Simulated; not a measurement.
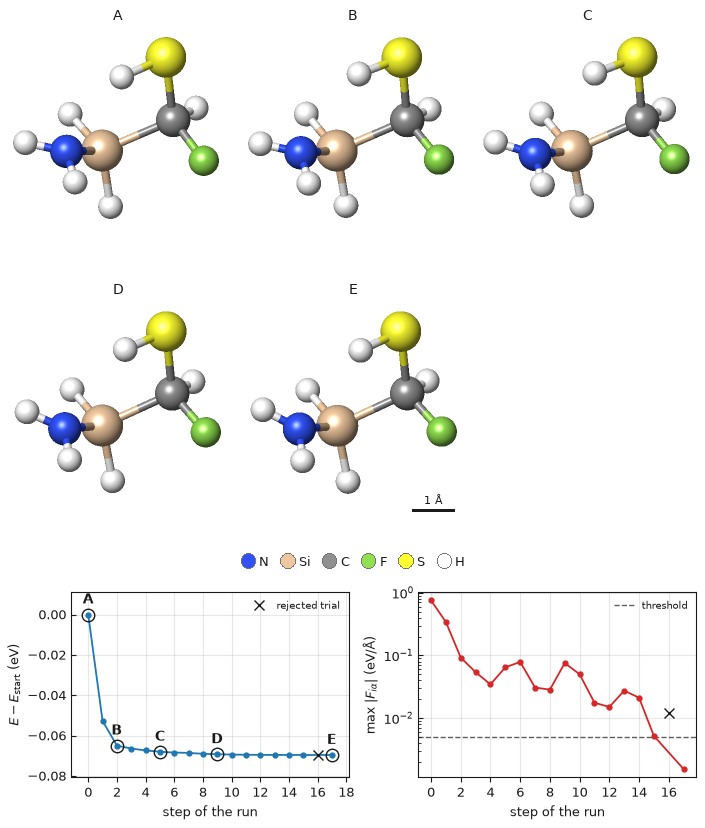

Frames of a relaxation of CH6FNSSi, marked on the history of the run. The picture is a ball-and-stick view, seen from a free direction.

The start comes from PBE-D4/def2-SVP.

Level of theory: RKS PBE0-D4/def2-TZVP.

The input:
```yaml
crystal:
  periodic: [false, false, false]
  atoms:
    - {symbol: N, position_ang: [0.327880, 1.377564, 0.665785]}
    - {symbol: Si, position_ang: [-0.879258, 0.191960, 0.208204]}
    - {symbol: C, position_ang: [0.088876, -1.328035, -0.448349]}
    - {symbol: F, position_ang: [0.640998, -1.983206, 0.669052]}
    - {symbol: S, position_ang: [1.343782, -0.794017, -1.641519]}
    - {symbol: H, position_ang: [0.814033, 1.267506, 1.559889]}
    - {symbol: H, position_ang: [0.135221, 2.365580, 0.487152]}
    - {symbol: H, position_ang: [-1.719074, 0.806440, -0.873871]}
    - {symbol: H, position_ang: [-1.750632, -0.273987, 1.346615]}
    - {symbol: H, position_ang: [-0.555346, -2.055690, -0.990195]}
    - {symbol: H, position_ang: [1.618921, 0.368885, -0.962363]}
basis:
  gaussian: {orbitals: def2-TZVP}
hamiltonian: {xc: pbe0, dispersion: d4}
relax: {f_tol: 0.005, max_steps: 150}
```

Command:
```bash
dft run in.yaml --threads 4 --pin off --events-out ev --progress --plain --max-ram 10444MiB
```

Describe the path.

Over 16 accepted moves (17 points after the start) the energy falls by 0.070 eV. Largest force component: 0.75 eV/Å at the start, 0.0015 eV/Å at the end. The line search rejected the trial step at point 16 of the run, counted from 0. H6 moves most after the best rigid fit: 0.23 Å. Largest moves by element: H 0.23 Å, F 0.12 Å, N 0.11 Å, Si 0.05 Å, C 0.03 Å, S 0.02 Å. Among the contacts that change: N1–Si2 1.753 → 1.714 Å, S5–H11 1.375 → 1.348 Å, C3–S5 1.812 → 1.785 Å, Si2–H9 1.507 → 1.487 Å. Bond angles that change, for instance: N1–Si2–C3 106.1° → 110.8°, C3–Si2–H8 111.1° → 107.7°, Si2–N1–H6 118.8° → 122.0°. From step 0 to 2: H11 moves most (0.09 Å), energy −0.065 eV. From step 2 to 5: N1 moves most (0.05 Å), energy −0.003 eV. From step 5 to 9: H7 moves most (0.11 Å), energy −0.001 eV. From step 9 to 17: H atoms move most (0.06 Å), energy 0.000 eV.

```csv
step,"E − E(0), eV","largest force component, eV/Å",note
0,0.0000,0.7533,
1,-0.0527,0.3410,
2,-0.0650,0.0922,
3,-0.0664,0.0541,
4,-0.0674,0.0345,
5,-0.0680,0.0647,
6,-0.0684,0.0788,
7,-0.0686,0.0308,
8,-0.0690,0.0285,
9,-0.0693,0.0757,
10,-0.0694,0.0501,
11,-0.0695,0.0176,
12,-0.0696,0.0151,
13,-0.0696,0.0274,
14,-0.0696,0.0212,
15,-0.0696,0.0052,
16,-0.0696,0.0120,rejected
17,-0.0696,0.0015,
```

Time and hardware: the PBE0-D4/def2-TZVP relaxation behind this (11 atoms in its input) took 34 s of wall time on 4 threads of Intel Xeon 6975P-C. The host was shared with other jobs. The program was a development build.
